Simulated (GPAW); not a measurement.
**Property calculation of PH4 (charge +1)**

The run: property calculation of PH4 (phosphonium), charge +1, SMILES [PH4+]. Method and program: BLYP/dzp, scalar-relativistic datasets (GPAW 26.7.0).

The atoms were displaced at random from an optimised geometry.

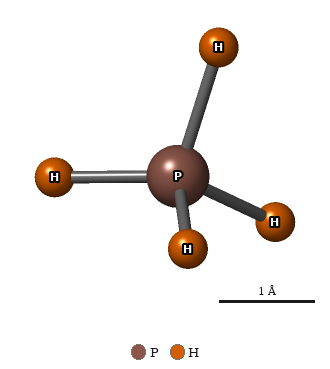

Figure 1. The input geometry (ball-and-stick view, seen at a tilt).

**Input (H4P_sp.py)**
```python
from ase.io import read
from gpaw import GPAW, setup_paths
from gpaw.atom.configurations import parameters
from gpaw.atom.generator import Generator

system = read("H4P.xyz")
system.set_cell([13.0, 13.0, 13.0])
system.center()

for symbol in ["H", "P"]:
    Generator(symbol, xcname="BLYP", scalarrel=True, nofiles=True, txt=None).run(**parameters[symbol])
setup_paths.insert(0, ".")

calc = GPAW(mode="lcao", basis="dzp", h=0.18, xc="BLYP", charge=1, maxiter=150, txt="-")
system.calc = calc

energy = system.get_potential_energy()
print(f"Energy = {energy:.5f} eV")

nsc = {}
for xc in ["PW91", "PBE", "GGA_X_OPTX+GGA_C_LYP", "GGA_X_PBEINT+GGA_C_PBEINT", "GGA_X_B88+GGA_C_PW91", "GGA_XC_XLYP", "GGA_X_SOGGA11+GGA_C_SOGGA11", "LDA"]:
    nsc[xc] = energy + calc.get_xc_difference(xc)
    print(f'{xc:32} {nsc[xc]:12.4f} eV')
```

**File H4P.xyz**
```
5

P     -0.065363     0.018547    -0.055854
H      1.372344    -0.062498     0.128426
H     -0.577820    -1.050697     0.826169
H     -0.377367    -0.039156    -1.377082
H     -0.535451     1.163526     0.431751
```

Hardware: 1 thread of Arm Neoverse V2, 24 GiB of memory available, shared host.

Launch command:
```bash
OMP_NUM_THREADS=1 python H4P_sp.py
```

**The program's output**
```
__  _  _
 | _ |_)|_||  |
 |__||  | ||/\| - 26.7.0

units:  Angstrom and eV
cores:  1
OpenMP: False

Versions:
  Python: 3.12.14
  ASE:    3.29.0
  Numpy:  2.5.5
  Scipy:  1.18.1
  Libxc:  7.0.0

        _gpaw.cpython-312-aarch64-linux-gnu.so

Input parameters:
  mode=LCAO(),
  basis={'default': 'dzp'},
  charge=1,
  h=0.18,
  maxiter=150,
  xc=XC(name='BLYP')
         .-------------------------------.
        /|                               |
       / |                               |
      /  |                               |
     /   |                               |
    /    |                               |
   /     |                               |
  /      |                               |
 *       |                               |
 |       |                               |
 |       |         H                     |
 |       |        H                      |
 |       |          P  H                 |
 |       |         H                     |
 |       |                               |
 |       |                               |
 |       .-------------------------------.
 |      /                               /
 |     /                               /
 |    /                               /
 |   /                               /
 |  /                               /
 | /                               /
 |/                               /
 *-------------------------------*

Atoms  # Å, Bohr magnetons
|   | symbol |        x |        y |        z |    initial magnetic moments |
|---|--------|----------|----------|----------|-----------------------------|
| 0 |      P | 6.037375 | 6.462132 | 6.719602 | ( 0.0000,  0.0000,  0.0000) |
| 1 |      H | 7.475082 | 6.381087 | 6.903882 | ( 0.0000,  0.0000,  0.0000) |
| 2 |      H | 5.524918 | 5.392888 | 7.601625 | ( 0.0000,  0.0000,  0.0000) |
| 3 |      H | 5.725371 | 6.404429 | 5.398375 | ( 0.0000,  0.0000,  0.0000) |
| 4 |      H | 5.567287 | 7.607111 | 7.207207 | ( 0.0000,  0.0000,  0.0000) |

Unit cell  # Å
| periodic |         x |         y |         z |   lengths |    angles |
|----------|-----------|-----------|-----------|-----------|-----------|
|       no | 13.000000 |  0.000000 |  0.000000 | 13.000000 | 90.000000 |
|       no |  0.000000 | 13.000000 |  0.000000 | 13.000000 | 90.000000 |
|       no |  0.000000 |  0.000000 | 13.000000 | 13.000000 | 90.000000 |

Number of symmetries: 1
Symmetry operations  # r_c * U_cc + t_c -> r_c
|   | kind |            matrix            |
|---|------|------------------------------|
| 0 |  E   |  1, 0, 0,  0, 1, 0,  0, 0, 1 |

BZ-sampling:
  Number of BZ points: 1
  Number of IBZ points: 1

  Monkhorst-Pack size: [1, 1, 1]
  Monkhorst-Pack shift: [0, 0, 0]

K-points  # in reciprocal-cell coordinates
|   |                                coordinates |     weight |
|---|--------------------------------------------|------------|
| 0 | (  0.00000000,   0.00000000,   0.00000000) | 1.00000000 |

basis functions: 33
Spin-components: 1 (collinear spins)
Bands:           8
Projectors:      17
Spin-degeneracy: 2
Datatype:        <class 'float'>

  Storage: CPU
  Wave functions: 2_112 bytes (2_112 per core)

Parallelization:
  kpt:    1
  domain: 1
  band:   1

Density:
  Valence electrons: 9.0
  Components: 1
  Grid points: [72 72 72]
  Charge: 1.0  # |e|

Potential:
  Grid points: [72 72 72]

species:
  P:
    name:    Phosphorus
    Z:       15.0
    valence: 5
    core:    10
    charge:  0.0  # [|e|]
    file:    P.BLYP
    compensation charges:
      type: gauss
      rc: 0.30  # [Å]
      lmax: 2
    cutoffs:
      filter: 1.69  # [Å]
      core: 1.81  # [Å]
    projectors
    | kind |    occ | energy [eV] | rcut [Å] |
    |------|--------|-------------|----------|
    |   3s |  2.000 |     -13.831 |    0.953 |
    |   3p |  3.000 |      -5.357 |    0.953 |
    |    s |        |      13.380 |    0.953 |
    |    p |        |      21.855 |    0.953 |
    |    d |        |       0.000 |    0.953 |

    LCAO basis set for P:
      Name: dzp
      File: P.dzp.basis.gz
      Number of radial functions: 5
      Number of spherical harmonics: 13
        l=0, rc=6.0938 Bohr: 3s-sz confined orbital
        l=1, rc=7.7031 Bohr: 3p-sz confined orbital
        l=0, rc=3.4375 Bohr: 3s-dz split-valence wave
        l=1, rc=4.4688 Bohr: 3p-dz split-valence wave
        l=2, rc=7.7031 Bohr: d-type Gaussian polarization
      Number of RI-basis functions 0

  H:
    name:    Hydrogen
    Z:       1.0
    valence: 1
    core:    0
    charge:  0.0  # [|e|]
    file:    H.BLYP
    compensation charges:
      type: gauss
      rc: 0.15  # [Å]
      lmax: 2
    cutoffs:
      filter: 0.85  # [Å]
      core: 0.53  # [Å]
    projectors
    | kind |    occ | energy [eV] | rcut [Å] |
    |------|--------|-------------|----------|
    |   1s |  1.000 |      -6.535 |    0.476 |
    |    s |        |      20.676 |    0.476 |
    |    p |        |       0.000 |    0.476 |

    LCAO basis set for H:
      Name: dzp
      File: H.dzp.basis.gz
      Number of radial functions: 3
      Number of spherical harmonics: 5
        l=0, rc=6.4219 Bohr: 1s-sz confined orbital
        l=0, rc=3.6094 Bohr: 1s-dz split-valence wave
        l=1, rc=6.4219 Bohr: p-type Gaussian polarization
      Number of RI-basis functions 0

Reference energy: -9358.022829  # eV

eigensolver:
  <gpaw.new.lcao.eigensolver.LCAOEigensolver object at 0xffb7266ca420>
density mixing:
  MSR1-Mixer
  Pratt-step length: 0.05
  Maximum mixing coefficient: 0.75
  Old densities: 10
  SVD Regularization: 0.005
  Good broyden scale: 1.0
  Trust region scale: 1.0
  Backstep threshold: 4.0
  History deletion threshold: 6.0
  Fourier metric: weight=20.0, sigma=0.015

occupation numbers:
  # Zero width

FastPoissonSolver using
    Stencil: 6*3+1=19 point O(h^6) finite-difference Laplacian
    FFT axes: []
    FST axes: [np.int64(0), np.int64(1), np.int64(2)]

xc functional:
  name: BLYP with 2 nearest neighbor stencil
interpolation: tri-quintic # 5. degree polynomial

         .-------------------------------.
        /|                               |
       / |                               |
      /  |                               |
     /   |                               |
    /    |                               |
   /     |                               |
  /      |                               |
 *       |                               |
 |       |                               |
 |       |         H                     |
 |       |        H                      |
 |       |          P  H                 |
 |       |         H                     |
 |       |                               |
 |       |                               |
 |       .-------------------------------.
 |      /                               /
 |     /                               /
 |    /                               /
 |   /                               /
 |  /                               /
 | /                               /
 |/                               /
 *-------------------------------*

Atoms  # Å, Bohr magnetons
|   | symbol |        x |        y |        z |    initial magnetic moments |
|---|--------|----------|----------|----------|-----------------------------|
| 0 |      P | 6.037375 | 6.462132 | 6.719602 | ( 0.0000,  0.0000,  0.0000) |
| 1 |      H | 7.475082 | 6.381087 | 6.903882 | ( 0.0000,  0.0000,  0.0000) |
| 2 |      H | 5.524918 | 5.392888 | 7.601625 | ( 0.0000,  0.0000,  0.0000) |
| 3 |      H | 5.725371 | 6.404429 | 5.398375 | ( 0.0000,  0.0000,  0.0000) |
| 4 |      H | 5.567287 | 7.607111 | 7.207207 | ( 0.0000,  0.0000,  0.0000) |

Unit cell  # Å
| periodic |         x |         y |         z |   lengths |    angles |
|----------|-----------|-----------|-----------|-----------|-----------|
|       no | 13.000000 |  0.000000 |  0.000000 | 13.000000 | 90.000000 |
|       no |  0.000000 | 13.000000 |  0.000000 | 13.000000 | 90.000000 |
|       no |  0.000000 |  0.000000 | 13.000000 | 13.000000 | 90.000000 |

Number of symmetries: 1
Symmetry operations  # r_c * U_cc + t_c -> r_c
|   | kind |            matrix            |
|---|------|------------------------------|
| 0 |  E   |  1, 0, 0,  0, 1, 0,  0, 0, 1 |

BZ-sampling:
  Number of BZ points: 1
  Number of IBZ points: 1

  Monkhorst-Pack size: [1, 1, 1]
  Monkhorst-Pack shift: [0, 0, 0]

K-points  # in reciprocal-cell coordinates
|   |                                coordinates |     weight |
|---|--------------------------------------------|------------|
| 0 | (  0.00000000,   0.00000000,   0.00000000) | 1.00000000 |

basis functions: 33
Spin-components: 1 (collinear spins)
Bands:           8
Projectors:      17
Spin-degeneracy: 2
Datatype:        <class 'float'>

  Storage: CPU
  Wave functions: 2_112 bytes (2_112 per core)

Parallelization:
  kpt:    1
  domain: 1
  band:   1

Density:
  Valence electrons: 9.0
  Components: 1
  Grid points: [72 72 72]
  Charge: 1.0  # |e|

Potential:
  Grid points: [72 72 72]

species:
  P:
    name:    Phosphorus
    Z:       15.0
    valence: 5
    core:    10
    charge:  0.0  # [|e|]
    file:    P.BLYP
    compensation charges:
      type: gauss
      rc: 0.30  # [Å]
      lmax: 2
    cutoffs:
      filter: 1.69  # [Å]
      core: 1.81  # [Å]
    projectors
    | kind |    occ | energy [eV] | rcut [Å] |
    |------|--------|-------------|----------|
    |   3s |  2.000 |     -13.831 |    0.953 |
    |   3p |  3.000 |      -5.357 |    0.953 |
    |    s |        |      13.380 |    0.953 |
    |    p |        |      21.855 |    0.953 |
    |    d |        |       0.000 |    0.953 |

    LCAO basis set for P:
      Name: dzp
      File: P.dzp.basis.gz
      Number of radial functions: 5
      Number of spherical harmonics: 13
        l=0, rc=6.0938 Bohr: 3s-sz confined orbital
        l=1, rc=7.7031 Bohr: 3p-sz confined orbital
        l=0, rc=3.4375 Bohr: 3s-dz split-valence wave
        l=1, rc=4.4688 Bohr: 3p-dz split-valence wave
        l=2, rc=7.7031 Bohr: d-type Gaussian polarization
      Number of RI-basis functions 0

  H:
    name:    Hydrogen
    Z:       1.0
    valence: 1
    core:    0
    charge:  0.0  # [|e|]
    file:    H.BLYP
    compensation charges:
      type: gauss
      rc: 0.15  # [Å]
      lmax: 2
    cutoffs:
      filter: 0.85  # [Å]
      core: 0.53  # [Å]
    projectors
    | kind |    occ | energy [eV] | rcut [Å] |
    |------|--------|-------------|----------|
    |   1s |  1.000 |      -6.535 |    0.476 |
    |    s |        |      20.676 |    0.476 |
    |    p |        |       0.000 |    0.476 |

    LCAO basis set for H:
      Name: dzp
      File: H.dzp.basis.gz
      Number of radial functions: 3
      Number of spherical harmonics: 5
        l=0, rc=6.4219 Bohr: 1s-sz confined orbital
        l=0, rc=3.6094 Bohr: 1s-dz split-valence wave
        l=1, rc=6.4219 Bohr: p-type Gaussian polarization
      Number of RI-basis functions 0

Reference energy: -9358.022829  # eV

eigensolver:
  <gpaw.new.lcao.eigensolver.LCAOEigensolver object at 0xffb7266f9df0>
density mixing:
  MSR1-Mixer
  Pratt-step length: 0.05
  Maximum mixing coefficient: 0.75
  Old densities: 10
  SVD Regularization: 0.005
  Good broyden scale: 1.0
  Trust region scale: 1.0
  Backstep threshold: 4.0
  History deletion threshold: 6.0
  Fourier metric: weight=20.0, sigma=0.015

occupation numbers:
  # Zero width

FastPoissonSolver using
    Stencil: 6*3+1=19 point O(h^6) finite-difference Laplacian
    FFT axes: []
    FST axes: [np.int64(0), np.int64(1), np.int64(2)]

xc functional:
  name: BLYP with 2 nearest neighbor stencil
interpolation: tri-quintic # 5. degree polynomial

Initialization done in: 5.827 s

convergence criteria:
- Maximum [total energy] change in last 3 cyles: 0.0005 eV / valence electron
- Maximum integral of absolute [dens]ity change: 0.0001 electrons / valence electron
- Maximum integral of absolute [eigenst]ate change: 4e-08 eV^2 / valence electron
maximum number of iterations: 150

SCF iterations
|iter     |     time |      energy | eigst |  dens |
|---------|----------|-------------|-------|-------|
|iter:   1| 00:00:06 |  -10.949557 |      c|       |
|iter:   2| 00:00:06 |  -10.823827 |      c| -0.55 |
|iter:   3| 00:00:07 |   -9.793766 |      c| -0.58 |
|iter:   4| 00:00:08 |   -9.744711 |      c| -1.21 |
|iter:   5| 00:00:09 |   -9.744725 |      c| -2.29 |
|iter:   6| 00:00:10 |   -9.744766c|      c| -2.63 |
|iter:   7| 00:00:10 |   -9.744766c|      c| -3.80 |
|iter:   8| 00:00:11 |   -9.744766c|      c| -4.53c|

Converged in 8 steps
SCF loop duration: 5.663 s (0.708 s/step)
Energy contributions relative to reference atoms: (reference = -9358.022829)

Energy contributions:
  Kinetic:           3.146757
  Coulomb:          -5.180648
  Zero:             -0.080495
  External:          0.000000
  Xc:               -7.630380
  Entropy:           0.000000
  Spinorbit:         0.000000
  ----------------------------
  Free energy:      -9.744766
  Extrapolated:     -9.744766

dipole moment: (6.044691, 6.436859, 6.734348)  # |e|*Ang

Fermi level: -12.255
Eigenvalues  # (at kpt = [0.000, 0.000, 0.000])
| band index |      eig [eV] | occ [0-2] |
|------------|---------------|-----------|
|          0 |       -24.597 |     2.000 |
|          1 |       -18.022 |     2.000 |
|          2 |       -17.786 |     2.000 |
|          3 |       -17.120 |     2.000 |
|          4 |        -7.390 |     0.000 |
|          5 |        -6.655 |     0.000 |
|          6 |        -6.145 |     0.000 |
|          7 |        -5.758 |     0.000 |

Gap: 9.731 eV
Transition (v -> c):
  (s=0, k=0, n=3, [0.00, 0.00, 0.00]) -> (s=0, k=0, n=4, [0.00, 0.00, 0.00])
No difference between direct/indirect transitions
vacuum-level: 0.000  # V
Energy = -9.74477 eV
PW91                                  -8.0539 eV
PBE                                   -5.3818 eV
GGA_X_OPTX+GGA_C_LYP                 -10.0730 eV
GGA_X_PBEINT+GGA_C_PBEINT              9.8770 eV
GGA_X_B88+GGA_C_PW91                 -10.4210 eV
GGA_XC_XLYP                          -13.0857 eV
GGA_X_SOGGA11+GGA_C_SOGGA11           -9.7080 eV
LDA                                   25.9869 eV
```

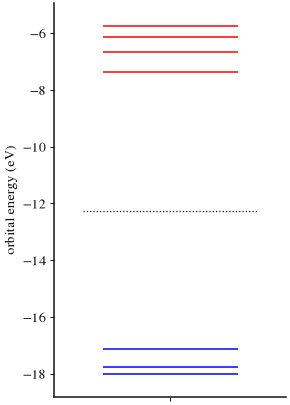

Figure 2. Orbital energies near the frontier; the dotted line parts filled from empty levels, and levels within 0.02 eV of each other stand side by side. Highest filled −17.12 eV, lowest empty −7.39 eV, 9.73 eV apart.

**Summary**

- outcome: converged
- energy relative to the program's reference atoms: −9.7448 eV
- basis functions: 33
- HOMO: −17.12 eV
- LUMO: −7.39 eV
- wall time: 17 s
- peak memory: 0.91 GiB

**Remarks**

Further notes kept with the run: datasets made with stock radii, not tested.
